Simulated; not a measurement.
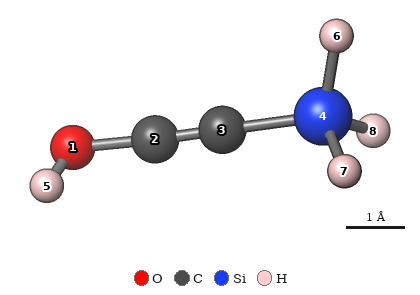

Fig. 1: The structure (ball-and-stick view, seen at a tilt; atoms are numbered from 1 in the order of the input). Bond lengths as drawn: C–C 1.21 Å, C–O 1.49 Å, C–Si 1.81 Å, H–O 0.97 Å and H–Si 1.49 Å.

**C2H4OSi: single-point calculation**

System: C2H4OSi.
Method: BHLYP/cc-pVDZ, RKS.

A bond length was changed on purpose from its optimised value.

The program's output
```
Functional definition: BHLYP
  name "BHLYP"
  parameter a = 0.5
  exchange = (1 - a)*b88_x + a*exact_x
  correlation = lyp_c
1777 factors; integrals over basis functions are off by at most 3.7e-9 eV
mean field evaluation 1: about -12055.3960 eV, gradient 3.5e1 eV
mean field evaluation 2: about -12055.6374 eV, gradient 3.4e1 eV
mean field evaluation 4: about -12058.1430 eV, gradient 1.8e0 eV
mean field evaluation 8: about -12058.5218 eV, gradient 3.9e-1 eV
mean field evaluation 16: about -12058.5222 eV, gradient 1.6e-4 eV
mean field -12058.52215703 eV, -443.1425157110 hartree, gradient 3.9e-8 eV, S^2 0.000000; 0 other end points of the search recorded, 0 dependent functions left out
reference -12058.52218457 eV, -443.1425167231 hartree; 19, 19 occupied and 61, 61 virtual orbitals, 1777 factors
Total energy: -12058.52218457 eV, -443.1425167231 hartree
```

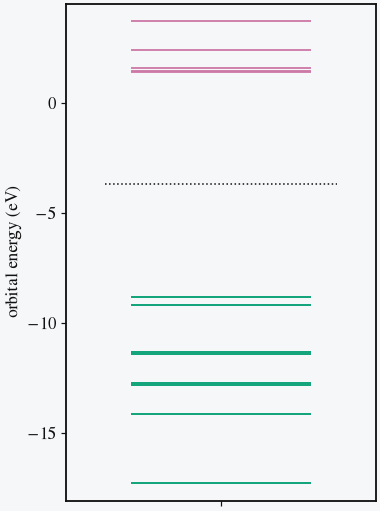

Fig. 2: Orbital energies near the frontier; the dotted line parts filled from empty levels, and levels within 0.02 eV of each other stand side by side. Highest filled −8.82 eV, lowest empty 1.40 eV, 10.22 eV apart.

This output came from the following input.

The input
```yaml
crystal:
  periodic: [false, false, false]
  atoms:
    - {symbol: O, position_ang: [2.758970, 0.993654, 0.521855]}
    - {symbol: C, position_ang: [1.380900, 0.489600, 0.263100]}
    - {symbol: C, position_ang: [0.263000, 0.053700, 0.119800]}
    - {symbol: Si, position_ang: [-1.409600, -0.594800, -0.108400]}
    - {symbol: H, position_ang: [3.100570, 1.460154, -0.250945]}
    - {symbol: H, position_ang: [-2.349500, 0.046300, 0.846200]}
    - {symbol: H, position_ang: [-1.863400, -0.311200, -1.494000]}
    - {symbol: H, position_ang: [-1.429300, -2.063000, 0.114200]}
basis:
  gaussian: {orbitals: cc-pVDZ}
hamiltonian: {xc: {name: BHLYP}}
accuracy: high
output: {orbitals: {seedname: orbitals}}
```

Launch command:
```bash
dft run job.yaml --threads 1 --pin off --max-ram 2610MiB --events-out events.jsonl --progress --plain --runs-dir runs
```

Summary

| quantity | value |
| --- | --- |
| outcome | converged |
| total energy | −443.142517 hartree |
| basis functions | 80 |
| SCF solution under orbital rotations | stable |
| HOMO | −8.82 eV |
| LUMO | 1.40 eV |
| hardware | 1 thread of Arm Neoverse V1, 24 GiB of memory available, shared host |
| wall time | 7.2 s |
| peak memory | 0.24 GiB |
